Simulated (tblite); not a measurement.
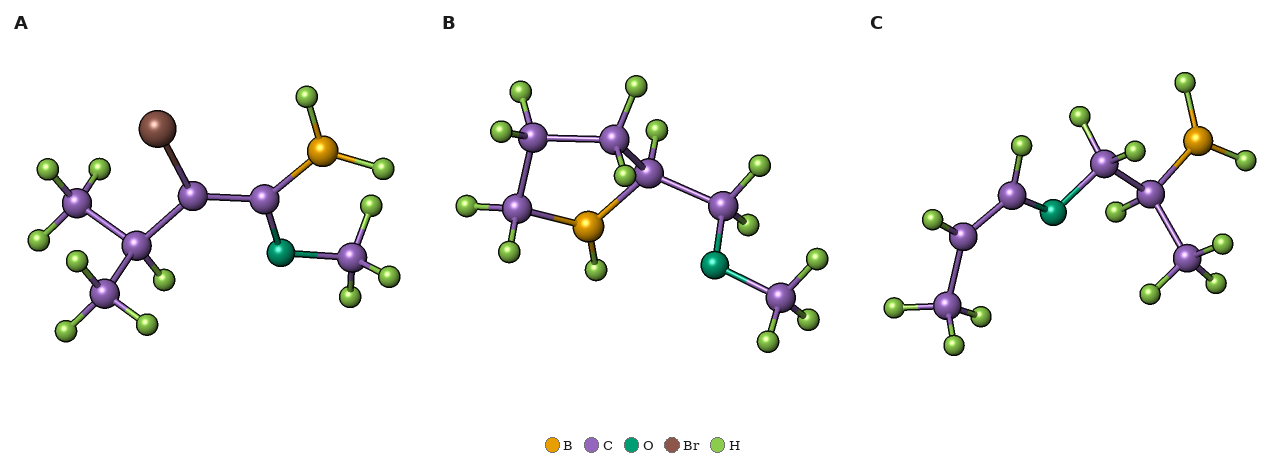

Source: calculation with tblite.

Match each picture to its SMILES.
(1) B[C@@H](C)CO/C=C\C
(2) B/C(OC)=C(\Br)C(C)C
(3) COC[C@H]1BCCC1

Answer. A is (2), B is (3), C is (1).

Cost: 3 timed runs behind this (inputs of 21 atoms) took 1.2 to 1.6 s of wall time each, on one thread of Arm Neoverse N1. The hosts were shared with other jobs.
